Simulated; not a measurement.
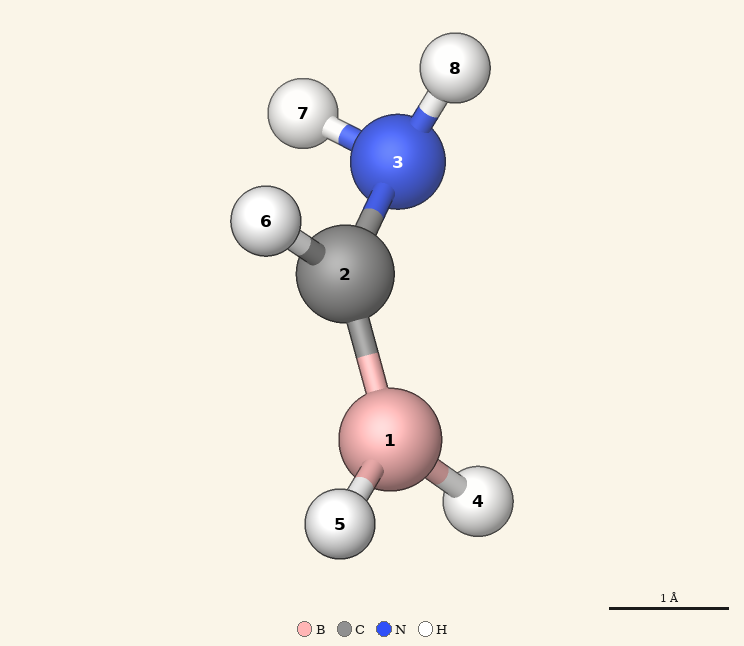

The atoms are numbered. State: charge −1, singlet. The computed structure is the end point of a PBE0-D4/def2-TZVPD optimisation. No frequency run is at hand to confirm it as a minimum.

How are the neighbours of atom 2 arranged?

Answer. C2 has 3 neighbours (B1 at 1.45, N3 at 1.47, H6 at 1.10 Å); the arrangement is trigonal planar.

How are the neighbours of atom 3 arranged?

Answer. N3 has 3 neighbours (C2 at 1.47, H7 at 1.02, H8 at 1.02 Å); the arrangement is trigonal pyramidal.

What is the geometry at B1?

Answer. B1 has 3 neighbours (C2 at 1.45, H4 at 1.22, H5 at 1.22 Å); the arrangement is trigonal planar.

Cost: the PBE0-D4/def2-TZVPD relaxation behind this (8 atoms in its input) took 13 s (wall time) on 2 threads of Arm Neoverse V2. The host was shared with other jobs. The program was a development build.
